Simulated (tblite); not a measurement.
Molecular dynamics of CH11NSi3

CH11NSi3, computed with GFN2-xTB Langevin dynamics, gas phase (tblite 0.8.0).

It belongs to a series of runs on one base structure; here: constitutional isomer.

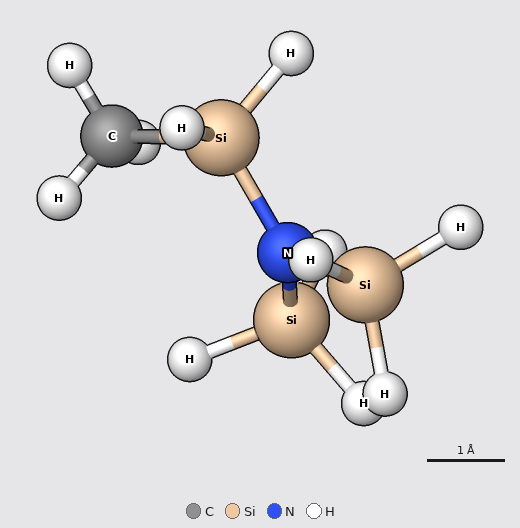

*The starting structure (ball-and-stick view, seen at a tilt).*

Bond lengths as drawn: C–H 1.09 Å, C–Si 1.89 Å, H–Si 1.46 to 1.47 Å and N–Si 1.74 to 1.75 Å.

## Input file
```
{"job": {"kind": "md", "xc": "GFN2-xTB", "basis": "xTB", "temperature": 600, "steps": 2000, "every": 50}, "charge": 0, "multiplicity": 1}
C     -2.230315    -0.774940     0.261963
Si    -1.050887     0.622322    -0.220790
N      0.587179     0.255865     0.264943
Si     1.109664    -1.407163     0.359881
Si     1.720134     1.577748     0.364082
H     -3.248561    -0.520544    -0.014784
H     -1.973349    -1.704307    -0.235677
H     -2.214755    -0.957475     1.331802
H     -1.442037     1.860734     0.461288
H     -1.087946     0.824648    -1.678342
H      0.798847    -2.092846    -0.898988
H      0.414349    -2.057975     1.474035
H      2.552281    -1.417469     0.589168
H      2.843923     1.138928     1.187695
H      2.176716     1.952683    -0.978963
H      1.037158     2.708735     0.988758
```

The first line tells a small driver script what to run in tblite; the rest is the geometry in Å.

Command:
```bash
OMP_NUM_THREADS=1 python <driver script> task.json out
```

## Log
```
t/fs     T/K      E/eV
    0.0   487.9   -433.39221
   25.0   331.3   -432.83675
   50.0   365.8   -432.58404
   75.0   388.1   -432.66367
  100.0   395.5   -432.61415
  125.0   490.2   -432.65359
  150.0   394.5   -432.64409
  175.0   418.4   -432.57543
  200.0   347.7   -432.55944
  225.0   585.2   -432.79674
  250.0   479.9   -432.39915
  275.0   603.2   -432.34179
  300.0   456.3   -432.18155
  325.0   568.3   -432.63905
  350.0   591.9   -432.47792
  375.0   643.9   -432.60021
  400.0   540.5   -432.37626
  425.0   520.7   -431.74621
  450.0   708.8   -431.85292
  475.0   777.3   -432.13438
  500.0   747.7   -432.44777
  525.0   710.1   -432.41705
  550.0   588.8   -432.23288
  575.0   528.5   -432.17856
  600.0   548.9   -432.26955
  625.0   559.6   -432.41489
  650.0   564.7   -432.18507
  675.0   569.8   -432.07078
  700.0   789.3   -432.26187
  725.0   682.6   -432.04611
  750.0   569.4   -431.99469
  775.0   759.8   -432.03482
  800.0   995.3   -432.21693
  825.0   871.9   -431.79973
  850.0   734.1   -431.73661
  875.0   409.8   -431.32306
  900.0   603.2   -432.13586
  925.0   646.9   -432.28972
  950.0   639.5   -432.25200
  975.0   697.8   -432.61344
 1000.0   652.9   -432.25276
```

## Trajectory as extended XYZ (Å, eV, eV/Å), 6 of the 41 frames kept, from step=0 to step=40
```
16
Properties=species:S:1:pos:R:3:forces:R:3 step=0 time_fs=0.0 energy=-433.39221 temperature=487.9
C    -2.2303   -0.7749    0.2620    0.0042   0.0054  -0.0017
Si   -1.0509    0.6223   -0.2208   -0.0021   0.0035   0.0055
N     0.5872    0.2559    0.2649    0.0050  -0.0018  -0.0016
Si    1.1097   -1.4072    0.3599    0.0005  -0.0016   0.0013
Si    1.7201    1.5777    0.3641    0.0031  -0.0038  -0.0023
H    -3.2486   -0.5205   -0.0148    0.0029  -0.0028  -0.0006
H    -1.9733   -1.7043   -0.2357   -0.0046  -0.0047  -0.0021
H    -2.2148   -0.9575    1.3318   -0.0017  -0.0037   0.0008
H    -1.4420    1.8607    0.4613   -0.0010   0.0022  -0.0026
H    -1.0879    0.8246   -1.6783   -0.0039   0.0041   0.0001
H     0.7988   -2.0928   -0.8990    0.0035  -0.0035   0.0035
H     0.4143   -2.0580    1.4740    0.0006   0.0058  -0.0034
H     2.5523   -1.4175    0.5892   -0.0022   0.0004  -0.0010
H     2.8439    1.1389    1.1877    0.0008  -0.0012  -0.0035
H     2.1767    1.9527   -0.9790   -0.0016  -0.0056   0.0044
H     1.0372    2.7087    0.9888   -0.0035   0.0072   0.0032
16
Properties=species:S:1:pos:R:3:forces:R:3 step=8 time_fs=200.0 energy=-432.55944 temperature=347.7
C    -2.9403   -0.5182    0.2918    0.0492  -0.1634  -0.2842
Si   -1.3189    0.4070   -0.2809    0.5068   0.0389   0.4640
N     0.1571   -0.0985    0.5910   -0.4093  -0.3920  -0.2070
Si    0.5362   -1.8414    0.7595    0.8782   1.0503  -0.6855
Si    1.3123    1.1680    1.0407    1.0898  -1.8612  -1.5147
H    -3.2544   -0.4860    1.3887    1.1978  -0.5964  -1.3498
H    -3.8618   -0.1440   -0.1647    0.4185   0.2122  -0.4066
H    -2.7650   -1.5227   -0.1931   -0.5645   0.6395   1.3019
H    -1.2565    1.8000    0.1130   -0.4715   0.5071   0.0760
H    -0.9366    0.4722   -1.7463   -0.4801  -0.3942   0.5550
H    -0.4494   -2.5488   -0.0637    0.0072  -0.0357   0.1724
H     0.5439   -2.1768    2.1852   -0.0558  -0.0464  -0.1004
H     1.9216   -2.0999    0.1182   -0.9493   0.1380   0.5171
H     2.2300    0.3883    1.8523    0.2433  -0.0630   0.3240
H     2.1945    1.4982   -0.1961   -0.8705   0.0839   0.8150
H     0.8200    2.2188    1.8406   -0.5897   0.8823   0.3229
16
Properties=species:S:1:pos:R:3:forces:R:3 step=16 time_fs=400.0 energy=-432.37626 temperature=540.5
C    -3.4391   -0.5457    1.0711    2.0119   3.2451   2.6122
Si   -1.9444    0.6451    0.6430    0.2237  -1.8576  -0.8612
N    -0.3796   -0.1249    1.0858   -2.1673  -1.5874  -1.6606
Si   -0.1712   -1.8501    0.6727    0.4115   0.6120   1.3183
Si    0.5809    0.6287    2.1979    2.7129   0.4523   2.0054
H    -3.2521   -0.5371    2.2380   -1.0121  -0.9688  -2.2481
H    -4.3675   -0.1142    0.8006   -0.7809   0.4389   0.2204
H    -3.3029   -1.3810    0.4989    0.1672  -2.2991  -0.4060
H    -2.1000    1.8416    1.3754   -0.0809   0.9428   0.4101
H    -1.7467    0.7172   -0.8124   -0.1801   0.2593   0.0037
H     0.1593   -1.8499   -0.7156    0.2895  -0.1314  -0.7282
H    -1.5295   -2.3414    0.8751    0.2366  -0.5011   0.0906
H     0.9192   -2.5126    1.5474   -0.9187   0.5519  -0.6767
H     0.5810    0.0238    3.5396   -0.2179  -0.0920   0.0362
H     2.0435    0.6218    1.8802   -0.4631  -0.0409  -0.2070
H     0.1341    1.9701    2.2977   -0.2321   0.9760   0.0910
16
Properties=species:S:1:pos:R:3:forces:R:3 step=24 time_fs=600.0 energy=-432.26955 temperature=548.9
C    -3.3425   -0.8171    0.9139    1.1045   1.8221  -0.2346
Si   -2.0443    0.7182    0.9287   -2.9851  -0.6175   0.0809
N    -0.5811   -0.0722    1.1226    2.1026  -0.6893  -0.4323
Si    0.0472   -1.3200    0.0738   -1.0787   0.0372  -1.7735
Si    0.5149    0.4134    2.3705    0.1567  -0.9277   1.1837
H    -3.9542   -0.7138    0.0313    0.1033  -0.3662  -0.4112
H    -2.8655   -1.7772    0.9798   -0.2218  -0.1513   0.2468
H    -4.0035   -0.5492    1.6894   -0.6937  -0.5572   1.2228
H    -2.0396    1.8444    1.9252   -0.1127  -0.5259  -0.3475
H    -2.6613    1.1400   -0.3008    0.5455   0.9810  -0.7776
H    -0.8264   -1.6240   -1.1489    0.2072   0.4654   0.7785
H     0.1163   -2.6103    0.6680    0.1619  -0.6248   0.7187
H     1.2806   -0.9478   -0.5864    0.3954   0.2569   0.1589
H    -0.1346   -0.1824    3.6057    0.1767   0.7670  -0.3142
H     1.6237   -0.5450    2.2688    0.2985   0.3212  -0.1297
H     0.9210    1.8218    2.3321   -0.1602  -0.1909   0.0303
16
Properties=species:S:1:pos:R:3:forces:R:3 step=32 time_fs=800.0 energy=-432.21693 temperature=995.3
C    -2.6854   -1.1281    1.4963   -0.7373   0.5908  -3.2243
Si   -2.0226    0.6049    1.5679    2.3826   0.4776  -0.1125
N    -0.1119    0.3846    1.4947   -1.6912  -0.6770   0.2382
Si    0.3763   -0.2293   -0.0926    0.1192   0.8544  -0.0239
Si    0.7765   -0.2506    2.8793    1.0187  -0.7200  -1.8007
H    -3.7492   -0.9715    1.3807   -0.5206  -0.2379  -0.2389
H    -2.3409   -1.6188    0.5087   -0.4078   0.3856   1.9103
H    -2.6027   -1.6952    2.3403    0.7507  -1.6431   1.7383
H    -2.6555    1.3839    2.7046    0.6183  -0.3105  -0.6375
H    -2.1637    1.0802    0.1706   -0.3058   0.4449   0.5263
H    -0.8523   -0.5020   -0.8988    0.5106   0.1999   0.0320
H     1.0651   -1.5171   -0.0671    0.1333   0.0266   0.1063
H     1.2517    0.8816   -0.6600   -0.5153  -0.7103   0.2289
H     0.0361    0.1075    4.0148   -0.5382   0.7466   1.1144
H     0.9292   -1.7489    3.1181   -0.1784   0.5064  -0.3201
H     2.1882    0.1189    2.4997   -0.6389   0.0659   0.4635
16
Properties=species:S:1:pos:R:3:forces:R:3 step=40 time_fs=1000.0 energy=-432.25276 temperature=652.9
C    -3.1383   -0.6463    2.0022   -2.0676  -0.7221   0.4556
Si   -2.2132    0.7866    1.2487    0.1925   0.1778  -0.1356
N    -0.4925    0.5196    1.3511    1.4982  -0.2106  -1.2677
Si    0.4072    0.3815   -0.2000   -0.0365   0.4073  -0.4411
Si    0.3552    0.1118    2.8486   -1.4028   0.8110  -0.8252
H    -3.1104   -1.5427    1.3110   -0.9776   1.2902   0.1464
H    -2.7185   -1.1594    2.8439    0.3533   0.5421   0.9504
H    -4.2241   -0.2397    2.3495    2.2318  -1.4648  -1.1309
H    -2.3070    2.1233    1.8143   -0.3031   0.1949   0.2251
H    -2.8040    0.7780   -0.0946    0.2879   0.1899  -0.1916
H    -0.1158    1.2535   -1.4493    0.4547  -0.5128   1.5405
H     0.3231   -0.9496   -0.8007   -0.2678  -0.2705   0.1389
H     1.8996    0.4700    0.0220   -0.7606   0.3586   0.1014
H     1.3185    0.9737    3.4311    0.8109   0.8017  -0.0433
H    -0.7105    0.0953    3.7887   -0.8149   0.0667   0.7641
H     0.8167   -1.1994    2.7994    0.8015  -1.6594  -0.2869
```

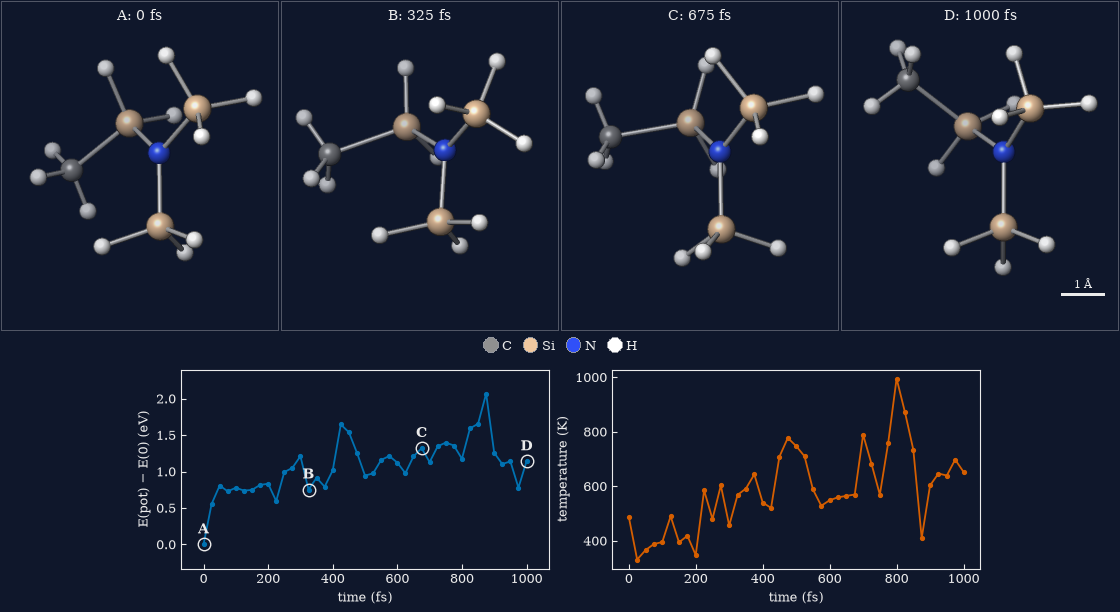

*Frames of the molecular dynamics (ball-and-stick, seen at a tilt) above the curves, on which the letters mark them.*

The trajectory kept here has 41 frames over 1000 fs. The temperature starts at 488 K, ranges from 331 to 995 K and averages 661 K over the second half. The potential energy ends 1.139 eV above its first value. After an unweighted best fit of the last frame on the first, the root-mean-square displacement is 1.75 Å, and H7 has moved furthest (3.12 Å).

## Summary

| quantity | value |
| --- | --- |
| outcome | finished |
| mean temperature over the second half | 661 K |
| trajectory | 41 frames kept, 1000 fs |
| hardware | 1 CPU thread, shared host |
| wall time | 16 s |
| peak memory | 0.18 GiB |

Hardware used: one thread of Intel Xeon Platinum 8375C. The machine was shared with other jobs.
